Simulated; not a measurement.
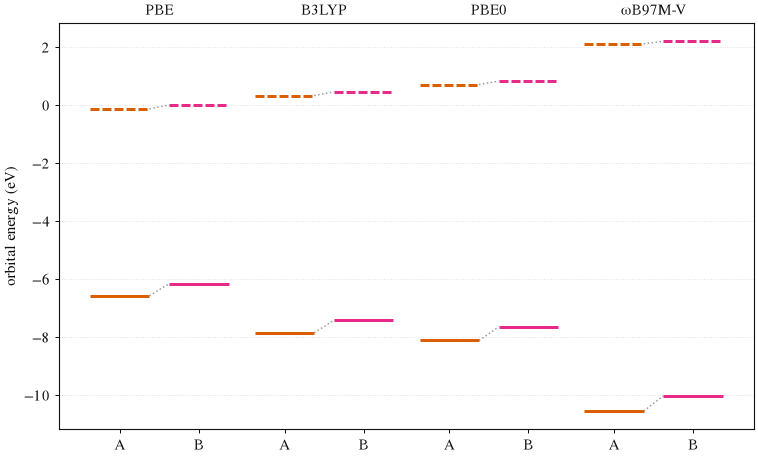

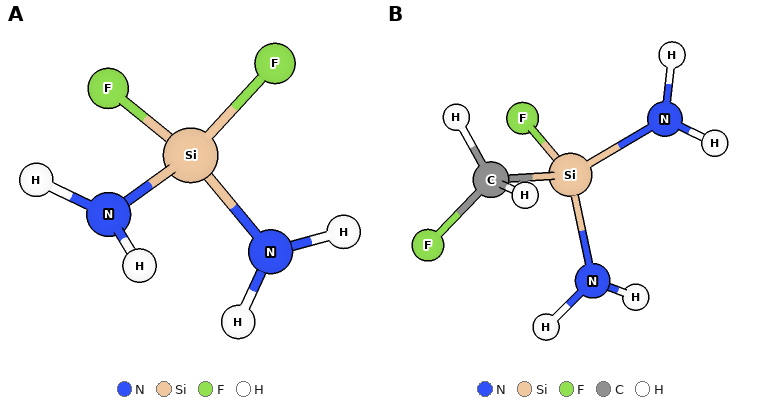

One change: A, SiN₂H₄F₂ (SMILES N[Si](N)(F)F), becomes B, CH₆F₂N₂Si (SMILES N[Si](N)(F)CF). F on Si is replaced by CH₂F (bound through C). HOMO (solid) and LUMO (dashed) computed in def2-TZVPP at PBE0-D4/def2-TZVP geometries, both minima by their frequencies, gas phase. Empty levels above zero depend strongly on the basis.

**What does the change do to HOMO and LUMO?**

PBE: the HOMO rises by 0.41 eV, the LUMO rises by 0.14 eV, and the separation goes from 6.44 to 6.16 eV. B3LYP: the HOMO rises by 0.43 eV, the LUMO rises by 0.13 eV, and the separation goes from 8.18 to 7.88 eV. PBE0: the HOMO rises by 0.47 eV, the LUMO rises by 0.12 eV, and the separation goes from 8.82 to 8.47 eV. ωB97M-V: the HOMO rises by 0.53 eV, the LUMO rises by 0.09 eV, and the separation goes from 12.66 to 12.22 eV.

**Do the functionals agree on the effect?**

They agree on the direction for both levels; the HOMO shift lies between 0.41 and 0.53 eV and the LUMO shift between 0.09 and 0.14 eV, while the separations themselves differ by up to 6.2 eV between functionals.

Caveats: one conformer of each flexible molecule.
